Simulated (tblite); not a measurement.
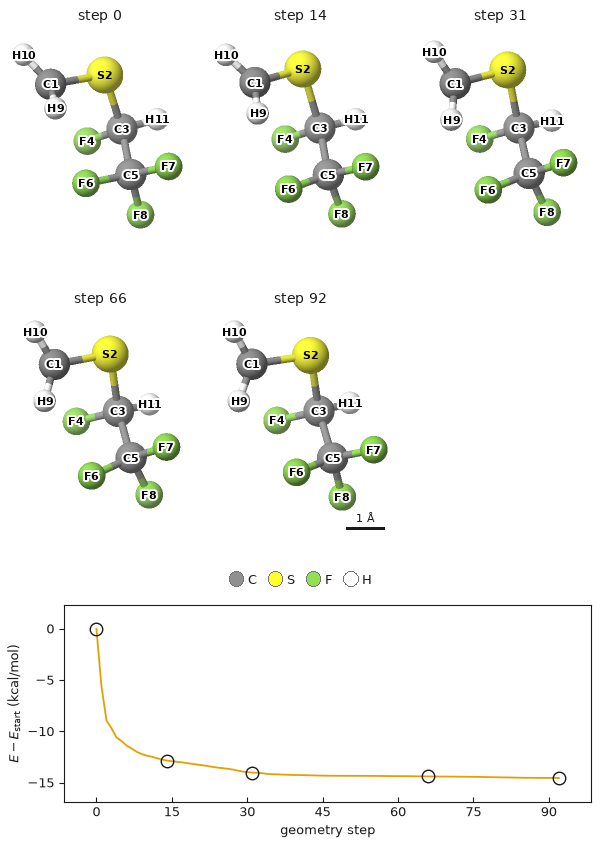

Frames of a relaxation of C3H3F4S (multiplicity 2), marked on the history of the run. Style: ball-and-stick. Shown from a free direction.

These are results of tblite 0.8.0, GFN2-xTB geometry optimisation, gas phase, not measurements. 

Describe the path.

Answer. The atom that moves furthest after the best rigid fit is H9 (0.98 Å). Largest moves by element: H 0.98 Å, F 0.46 Å, S 0.29 Å, C 0.22 Å. Some distances before and after: C1–S2 1.793 → 1.694 Å, S2–C3 1.796 → 1.853 Å, C5–F6 1.384 → 1.332 Å, C5–F7 1.387 → 1.337 Å. Bond angles that change, for instance: C1–S2–C3 113.9° → 101.9°, C3–C5–F6 106.2° → 113.5°, F7–C5–F8 112.2° → 107.0°. Among other motions, groups turn about C1–S2 by about 30°, S2–C3 by about 25°. The energy falls by 14.5 kcal/mol in 92 geometry steps. Cost: 0.49 s on 1 thread of Arm Neoverse V1 (shared host). From step 0 to 14: H9 moves most (0.29 Å), energy −12.8 kcal/mol. From step 14 to 31: H9 moves most (0.38 Å), energy −1.17 kcal/mol. From step 31 to 66: H9 moves most (0.24 Å), energy −0.38 kcal/mol. From step 66 to 92: F7 moves most (0.27 Å), energy −0.15 kcal/mol.

```csv
step,"E − E(0), kcal/mol"
0,0.00
1,-5.57
2,-8.93
3,-9.70
4,-10.60
5,-10.96
6,-11.38
7,-11.68
8,-11.99
9,-12.22
10,-12.37
14,-12.85
19,-13.17
23,-13.46
27,-13.72
32,-14.04
36,-14.19
40,-14.26
45,-14.32
49,-14.33
53,-14.34
57,-14.35
62,-14.37
66,-14.40
70,-14.41
75,-14.43
79,-14.47
83,-14.51
88,-14.54
92,-14.54
```
